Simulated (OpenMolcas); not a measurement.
# Excited-state calculation of CCl$_{5}$CuN (charge −4) (part 2 of 4)

The same run, continued: CCl$_{5}$CuN, charge −4, multiplicity 2; MC-PDFT (tBLYP)/ANO-R1, sfX2C (OpenMolcas 26.06). The geometry comes from this level: GFN2-xTB.

Geometry of the input (Å):
```
Cu 0.0086  0.0254  -0.4050
C  0.0030  0.0031  1.4513
N  -0.0030  -0.0067  2.6069
Cl -0.0103  -0.0152  -2.6276
Cl 2.5783  -0.0201  -0.2632
Cl -2.5810  0.0270  -0.2395
Cl 0.0258  2.5742  -0.2835
Cl -0.0214  -2.5877  -0.2393
```

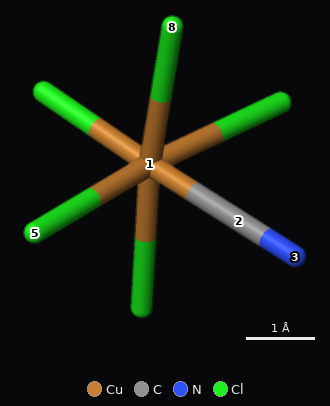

Fig. 1: The input geometry (stick view, seen at an oblique angle; atoms are numbered from 1 in the order of the input). Sticks mark near contacts.

Output, continued
```
                CU1     C2      N3      CL4     CL5     CL6     CL7     CL8
      Total    0.9146  0.0407  0.0030  0.0168  0.0063  0.0061  0.0066  0.0059

      Total electronic spin=    1.000000
--

      LoProp population analysis for root number:  1
      -----------------------------------------------

++    LoProp analysis:
      ----------------

++    Static properties:
      ------------------

      LoProp Charges per center

                   CU1      C2       N3       CL4      CL5      CL6      CL7      CL8
      Nuclear     29.0000   6.0000   7.0000  17.0000  17.0000  17.0000  17.0000  17.0000
      Electronic -27.6781  -6.3221  -7.4967 -17.8268 -17.9179 -17.9202 -17.9154 -17.9229

      Total        1.3219  -0.3221  -0.4967  -0.8268  -0.9179  -0.9202  -0.9154  -0.9229
--

      Natural Bond Order analysis for root number:  1

++    Natural Bond Order analysis
      ---------------------------
      Based on LoProp computed density
      -------------------------------------------------------------------------------------
      Atom A       Atom B       Bond Order
      -------------------------------------------------------------------------------------
      NBO located      0.988 non-bonded electrons on atom CU1
      NBO located      0.989 non-bonded electrons on atom CU1
      NBO located      0.990 non-bonded electrons on atom CU1
      NBO located      0.995 non-bonded electrons on atom CU1
      NBO located      0.995 non-bonded electrons on atom CU1
      NBO located      0.998 non-bonded electrons on atom CU1
      NBO located      0.998 non-bonded electrons on atom CU1
      NBO located      0.998 non-bonded electrons on atom CU1
      NBO located      1.000 non-bonded electrons on atom CU1
      NBO located      1.000 non-bonded electrons on atom CU1
      NBO located      1.000 non-bonded electrons on atom CU1
      NBO located      1.000 non-bonded electrons on atom CU1
      NBO located      1.000 non-bonded electrons on atom CU1
      NBO located      0.992 non-bonded electrons on atom C2
      NBO located      0.998 non-bonded electrons on atom N3
      NBO located      0.916 non-bonded electrons on atom CL4
      NBO located      1.012 non-bonded electrons on atom CL4
      NBO located      1.012 non-bonded electrons on atom CL4
      NBO located      1.000 non-bonded electrons on atom CL4
      NBO located      1.000 non-bonded electrons on atom CL4
      NBO located      1.000 non-bonded electrons on atom CL4
      NBO located      1.000 non-bonded electrons on atom CL4
      NBO located      1.000 non-bonded electrons on atom CL4
      NBO located      0.970 non-bonded electrons on atom CL5
      NBO located      1.000 non-bonded electrons on atom CL5
      NBO located      1.000 non-bonded electrons on atom CL5
      NBO located      1.000 non-bonded electrons on atom CL5
      NBO located      1.000 non-bonded electrons on atom CL5
      NBO located      1.000 non-bonded electrons on atom CL5
      NBO located      0.971 non-bonded electrons on atom CL6
      NBO located      1.000 non-bonded electrons on atom CL6
      NBO located      1.000 non-bonded electrons on atom CL6
      NBO located      1.000 non-bonded electrons on atom CL6
      NBO located      1.000 non-bonded electrons on atom CL6
      NBO located      1.000 non-bonded electrons on atom CL6
      NBO located      0.969 non-bonded electrons on atom CL7
      NBO located      1.020 non-bonded electrons on atom CL7
      NBO located      1.000 non-bonded electrons on atom CL7
      NBO located      1.000 non-bonded electrons on atom CL7
      NBO located      1.000 non-bonded electrons on atom CL7
      NBO located      1.000 non-bonded electrons on atom CL7
      NBO located      1.000 non-bonded electrons on atom CL7
      NBO located      0.973 non-bonded electrons on atom CL8
      NBO located      1.000 non-bonded electrons on atom CL8
      NBO located      1.000 non-bonded electrons on atom CL8
      NBO located      1.000 non-bonded electrons on atom CL8
      NBO located      1.000 non-bonded electrons on atom CL8
      NBO located      1.000 non-bonded electrons on atom CL8
      The remaining   18.888 electrons are to be considered as diffuse
--

--

      Von Neumann Entropy (Root   2) =  0.50000

      Mulliken population analysis for root number:  2
      -----------------------------------------------

++    Molecular charges:
      ------------------

      Mulliken charges per centre
      ---------------------------

                CU1     C2      N3      CL4     CL5     CL6     CL7     CL8
      Total   27.6593  6.3299  7.5962 17.8060 17.9010 17.9032 17.8985 17.9059

      N-E      1.3407 -0.3299 -0.5962 -0.8060 -0.9010 -0.9032 -0.8985 -0.9059

      Total electronic charge=  131.000000

      Total            charge=   -4.000000
--

      Expectation values of various properties for root number:  2
      -----------------------------------------------------------

++    Molecular properties:
      ---------------------

      Charge (e):
                      =   -4.0000
      Dipole Moment (debye):
      Origin of the operator (angstrom)=    0.0009    0.0030   -0.3765
                   X=  1.3245E-01               Y=  3.9872E-01               Z= -3.5103E+00           Total=  3.5354E+00
      Center of Charge (angstrom)
                     X=   -0.00683840               Y=   -0.02056789               Z=    0.15917656
      Quadrupole Moment (debye*angstrom):
      Origin of the operator (angstrom)=    0.0009    0.0030   -0.3765
                  XX= -1.6387E+02              XY= -1.9399E-04              XZ=  2.2330E-01              YY= -1.6393E+02
                  YZ=  4.6584E-01              ZZ= -1.5311E+02
      In traceless form (debye*angstrom)
                  XX= -5.3480E+00              XY= -2.9098E-04              XZ=  3.3495E-01              YY= -5.4366E+00
                  YZ=  6.9876E-01              ZZ=  1.0785E+01
--

      Mulliken spin population analysis for root number:  2
      ---------------------------------------------------

++    Molecular charges:
      ------------------

      Mulliken spin population per centre
      ---------------------------

                CU1     C2      N3      CL4     CL5     CL6     CL7     CL8
      Total    0.9732 -0.0000  0.0000  0.0000  0.0069  0.0065  0.0073  0.0061

      Total electronic spin=    1.000000
--

      LoProp population analysis for root number:  2
      -----------------------------------------------

++    LoProp analysis:
      ----------------

++    Static properties:
      ------------------

      LoProp Charges per center

                   CU1      C2       N3       CL4      CL5      CL6      CL7      CL8
      Nuclear     29.0000   6.0000   7.0000  17.0000  17.0000  17.0000  17.0000  17.0000
      Electronic -27.6215  -6.3611  -7.4983 -17.8427 -17.9179 -17.9203 -17.9152 -17.9232

      Total        1.3785  -0.3611  -0.4983  -0.8427  -0.9179  -0.9203  -0.9152  -0.9232
--

      Natural Bond Order analysis for root number:  2

++    Natural Bond Order analysis
      ---------------------------
      Based on LoProp computed density
      -------------------------------------------------------------------------------------
      Atom A       Atom B       Bond Order
      -------------------------------------------------------------------------------------
      NBO located      0.979 non-bonded electrons on atom CU1
      NBO located      0.988 non-bonded electrons on atom CU1
      NBO located      0.988 non-bonded electrons on atom CU1
      NBO located      0.995 non-bonded electrons on atom CU1
      NBO located      0.995 non-bonded electrons on atom CU1
      NBO located      0.999 non-bonded electrons on atom CU1
      NBO located      0.998 non-bonded electrons on atom CU1
      NBO located      0.998 non-bonded electrons on atom CU1
      NBO located      0.999 non-bonded electrons on atom CU1
      NBO located      1.000 non-bonded electrons on atom CU1
      NBO located      1.000 non-bonded electrons on atom CU1
      NBO located      1.000 non-bonded electrons on atom CU1
      NBO located      1.000 non-bonded electrons on atom CU1
      NBO located      0.991 non-bonded electrons on atom C2
      NBO located      0.998 non-bonded electrons on atom N3
      NBO located      0.921 non-bonded electrons on atom CL4
      NBO located      1.012 non-bonded electrons on atom CL4
      NBO located      1.012 non-bonded electrons on atom CL4
      NBO located      1.000 non-bonded electrons on atom CL4
      NBO located      1.000 non-bonded electrons on atom CL4
      NBO located      1.000 non-bonded electrons on atom CL4
      NBO located      1.000 non-bonded electrons on atom CL4
      NBO located      1.000 non-bonded electrons on atom CL4
      NBO located      0.969 non-bonded electrons on atom CL5
      NBO located      1.000 non-bonded electrons on atom CL5
      NBO located      1.000 non-bonded electrons on atom CL5
      NBO located      1.000 non-bonded electrons on atom CL5
      NBO located      1.000 non-bonded electrons on atom CL5
      NBO located      1.000 non-bonded electrons on atom CL5
      NBO located      0.970 non-bonded electrons on atom CL6
      NBO located      1.000 non-bonded electrons on atom CL6
      NBO located      1.000 non-bonded electrons on atom CL6
      NBO located      1.000 non-bonded electrons on atom CL6
      NBO located      1.000 non-bonded electrons on atom CL6
      NBO located      1.000 non-bonded electrons on atom CL6
      NBO located      0.968 non-bonded electrons on atom CL7
      NBO located      1.020 non-bonded electrons on atom CL7
      NBO located      1.000 non-bonded electrons on atom CL7
      NBO located      1.000 non-bonded electrons on atom CL7
      NBO located      1.000 non-bonded electrons on atom CL7
      NBO located      1.000 non-bonded electrons on atom CL7
      NBO located      1.000 non-bonded electrons on atom CL7
      NBO located      0.972 non-bonded electrons on atom CL8
      NBO located      1.000 non-bonded electrons on atom CL8
      NBO located      1.000 non-bonded electrons on atom CL8
      NBO located      1.000 non-bonded electrons on atom CL8
      NBO located      1.000 non-bonded electrons on atom CL8
      NBO located      1.000 non-bonded electrons on atom CL8
      The remaining   18.852 electrons are to be considered as diffuse
--

--

      Von Neumann Entropy (Root   3) =  0.50000

      Mulliken population analysis for root number:  3
      -----------------------------------------------

++    Molecular charges:
      ------------------

      Mulliken charges per centre
      ---------------------------

                CU1     C2      N3      CL4     CL5     CL6     CL7     CL8
      Total   27.6438  6.3292  7.5932 17.8009 17.9076 17.9094 17.9047 17.9112

      N-E      1.3562 -0.3292 -0.5932 -0.8009 -0.9076 -0.9094 -0.9047 -0.9112

      Total electronic charge=  131.000000

      Total            charge=   -4.000000
--

      Expectation values of various properties for root number:  3
      -----------------------------------------------------------

++    Molecular properties:
      ---------------------

      Charge (e):
                      =   -4.0000
      Dipole Moment (debye):
      Origin of the operator (angstrom)=    0.0009    0.0030   -0.3765
                   X=  1.3318E-01               Y=  4.0022E-01               Z= -3.5397E+00           Total=  3.5647E+00
      Center of Charge (angstrom)
                     X=   -0.00687639               Y=   -0.02064575               Z=    0.16070324
      Quadrupole Moment (debye*angstrom):
      Origin of the operator (angstrom)=    0.0009    0.0030   -0.3765
                  XX= -1.6469E+02              XY=  1.8866E-01              XZ=  2.2780E-01              YY= -1.6446E+02
                  YZ=  4.6899E-01              ZZ= -1.5234E+02
      In traceless form (debye*angstrom)
                  XX= -6.2900E+00              XY=  2.8299E-01              XZ=  3.4170E-01              YY= -5.9430E+00
                  YZ=  7.0348E-01              ZZ=  1.2233E+01
--

      Mulliken spin population analysis for root number:  3
      ---------------------------------------------------

++    Molecular charges:
      ------------------

      Mulliken spin population per centre
      ---------------------------

                CU1     C2      N3      CL4     CL5     CL6     CL7     CL8
      Total    0.9887  0.0006  0.0030  0.0051  0.0003  0.0003  0.0011  0.0009

      Total electronic spin=    1.000000
--

      LoProp population analysis for root number:  3
      -----------------------------------------------

++    LoProp analysis:
      ----------------

++    Static properties:
      ------------------

      LoProp Charges per center

                   CU1      C2       N3       CL4      CL5      CL6      CL7      CL8
      Nuclear     29.0000   6.0000   7.0000  17.0000  17.0000  17.0000  17.0000  17.0000
      Electronic -27.6022  -6.3608  -7.4944 -17.8364 -17.9259 -17.9280 -17.9227 -17.9296

      Total        1.3978  -0.3608  -0.4944  -0.8364  -0.9259  -0.9280  -0.9227  -0.9296
--

      Natural Bond Order analysis for root number:  3

++    Natural Bond Order analysis
      ---------------------------
      Based on LoProp computed density
      -------------------------------------------------------------------------------------
      Atom A       Atom B       Bond Order
      -------------------------------------------------------------------------------------
      NBO located      0.979 non-bonded electrons on atom CU1
      NBO located      0.988 non-bonded electrons on atom CU1
      NBO located      0.988 non-bonded electrons on atom CU1
      NBO located      0.990 non-bonded electrons on atom CU1
      NBO located      0.999 non-bonded electrons on atom CU1
      NBO located      0.998 non-bonded electrons on atom CU1
      NBO located      0.998 non-bonded electrons on atom CU1
      NBO located      0.998 non-bonded electrons on atom CU1
      NBO located      1.000 non-bonded electrons on atom CU1
      NBO located      1.000 non-bonded electrons on atom CU1
      NBO located      1.000 non-bonded electrons on atom CU1
      NBO located      1.000 non-bonded electrons on atom CU1
      NBO located      0.991 non-bonded electrons on atom C2
      NBO located      0.998 non-bonded electrons on atom N3
      NBO located      0.921 non-bonded electrons on atom CL4
      NBO located      1.014 non-bonded electrons on atom CL4
      NBO located      1.010 non-bonded electrons on atom CL4
      NBO located      1.000 non-bonded electrons on atom CL4
      NBO located      1.000 non-bonded electrons on atom CL4
      NBO located      1.000 non-bonded electrons on atom CL4
      NBO located      1.000 non-bonded electrons on atom CL4
      NBO located      1.000 non-bonded electrons on atom CL4
      NBO located      0.970 non-bonded electrons on atom CL5
      NBO located      1.000 non-bonded electrons on atom CL5
      NBO located      1.000 non-bonded electrons on atom CL5
      NBO located      1.000 non-bonded electrons on atom CL5
      NBO located      1.000 non-bonded electrons on atom CL5
      NBO located      1.000 non-bonded electrons on atom CL5
      NBO located      0.971 non-bonded electrons on atom CL6
      NBO located      1.000 non-bonded electrons on atom CL6
      NBO located      1.000 non-bonded electrons on atom CL6
      NBO located      1.000 non-bonded electrons on atom CL6
      NBO located      1.000 non-bonded electrons on atom CL6
      NBO located      1.000 non-bonded electrons on atom CL6
      NBO located      0.969 non-bonded electrons on atom CL7
      NBO located      1.020 non-bonded electrons on atom CL7
      NBO located      1.000 non-bonded electrons on atom CL7
      NBO located      1.000 non-bonded electrons on atom CL7
      NBO located      1.000 non-bonded electrons on atom CL7
      NBO located      1.000 non-bonded electrons on atom CL7
      NBO located      1.000 non-bonded electrons on atom CL7
      NBO located      0.973 non-bonded electrons on atom CL8
      NBO located      1.000 non-bonded electrons on atom CL8
      NBO located      1.000 non-bonded electrons on atom CL8
      NBO located      1.000 non-bonded electrons on atom CL8
      NBO located      1.000 non-bonded electrons on atom CL8
      NBO located      1.000 non-bonded electrons on atom CL8
      The remaining   19.827 electrons are to be considered as diffuse
--

--

      Von Neumann Entropy (Root   4) =  0.50000

      Mulliken population analysis for root number:  4
      -----------------------------------------------

++    Molecular charges:
      ------------------

      Mulliken charges per centre
      ---------------------------

                CU1     C2      N3      CL4     CL5     CL6     CL7     CL8
      Total   27.6437  6.3292  7.5933 17.8009 17.9069 17.9088 17.9054 17.9117

      N-E      1.3563 -0.3292 -0.5933 -0.8009 -0.9069 -0.9088 -0.9054 -0.9117

      Total electronic charge=  131.000000

      Total            charge=   -4.000000
--

      Expectation values of various properties for root number:  4
      -----------------------------------------------------------

++    Molecular properties:
      ---------------------
```

The OpenMolcas run behind this (8 atoms in its input) took 35 s (wall time) on one thread of Intel Xeon 6975P-C (Granite Rapids). The command was `pymolcas step6.inp > step6.log`. The host was shared with other jobs.
